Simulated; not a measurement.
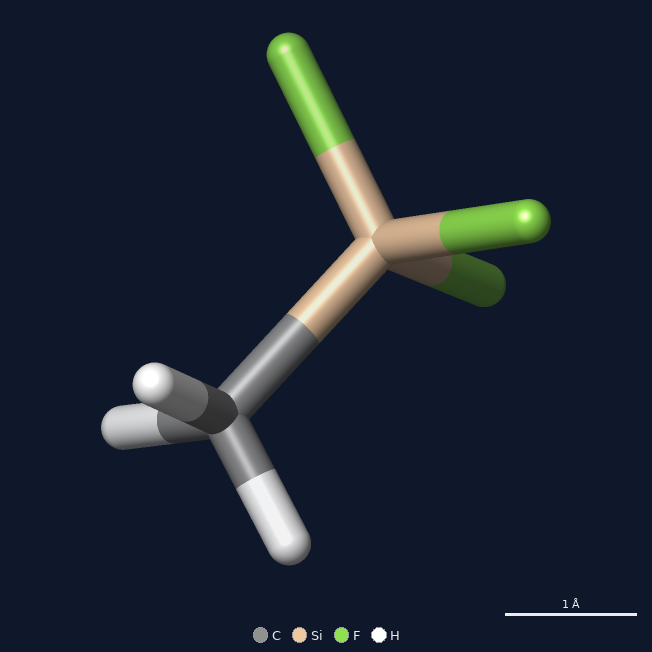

The picture comes from a calculation with the program.

Identify the structure.

It has 8 atoms: 1 carbon, 3 hydrogen, 3 fluorine and 1 silicon (CH₃F₃Si). Its SMILES string is `C[Si](F)(F)F`. It has no ring. This geometry has C3v symmetry. Coordination: 1 C tetrahedral; 1 Si tetrahedral.

Cost: the run behind this (8 atoms in its input) took 5 s of wall time on 4 threads (processor not recorded). The program was a development build.
